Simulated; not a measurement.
## Electronic structure of CH$_{3}$BFInO in real space

```xyz
8

C    -0.2027   -0.5285    0.2143
B    -0.6674    0.4374   -0.9019
F    -2.1067    0.5316   -1.0899
In   -2.4713    1.5396    1.0796
O    -0.3882    0.9076    0.5009
H    -0.0334    0.8796   -1.8306
H    -0.9135   -1.1754    0.7503
H     0.8410   -0.8292    0.3576
```

Geometry: PBE0-D3(BJ)/def2-SVP; core potentials replace the inner electrons of In.

Theory: isolated molecule in a Gaussian basis; Kohn-Sham density functional theory, functional PBE0.

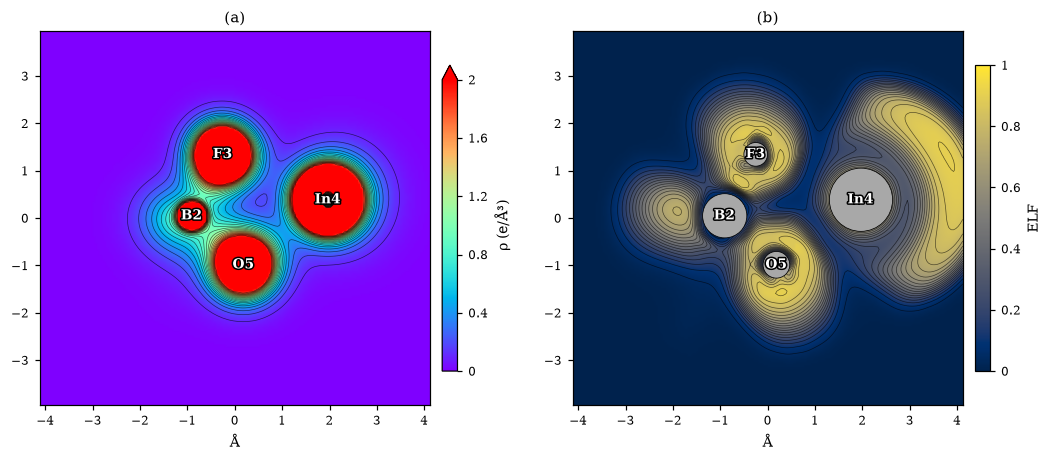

Figure 1. (a) electron density; (b) ELF on the plane of atoms F3, In4 and O5. Grey discs cover the atomic cores in the ELF map.

Q: What do the fields say about this system?

A:
- The section cuts through B, F, In and O sites.
- B–F (1.45 Å): ρ is about 1.5 e/Å³ halfway; the ELF peaks at about 0.85 between the atoms; a polar covalent bond.
- B–O (1.51 Å): the density is about 1.5 e/Å³ at the midpoint; the ELF peaks at about 0.85 between the atoms; a polar covalent bond.
- In–O (2.25 Å): the density is about 0.44 e/Å³ at the midpoint; the ELF is about 0.15 at the midpoint.
- In–F (2.42 Å): the density is about 0.26 e/Å³ at the midpoint; the ELF is about 0.10 at the midpoint.
- The ELF also peaks beside O5 and F3, away from the bonds: lone-pair regions.

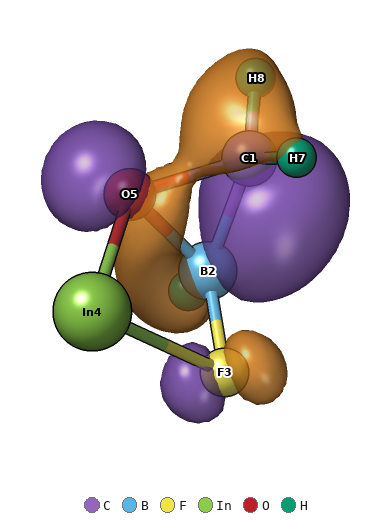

Figure 2. One frontier orbital at ±0.15 Å⁻³ᐟ² (orange and purple are the two phases), seen at an oblique angle.

Q: Which orbital is it: HOMO or LUMO?

A: The HOMO, at −7.12 eV. Its weight (Hirshfeld) is mainly on C1 (about 35 %), B2 (about 20 %), O5 (about 20 %) and F3 (about 5 %).

The run behind this (8 atoms in its input) took 9.9 s (wall time) on 2 threads of Arm Neoverse V1. The command was `dft run input.yaml --threads 2 --pin off --max-ram 4350MiB --events-out events.jsonl --progress --plain --runs-dir runs`. The host was shared, so the time is rough. The program was a development build.
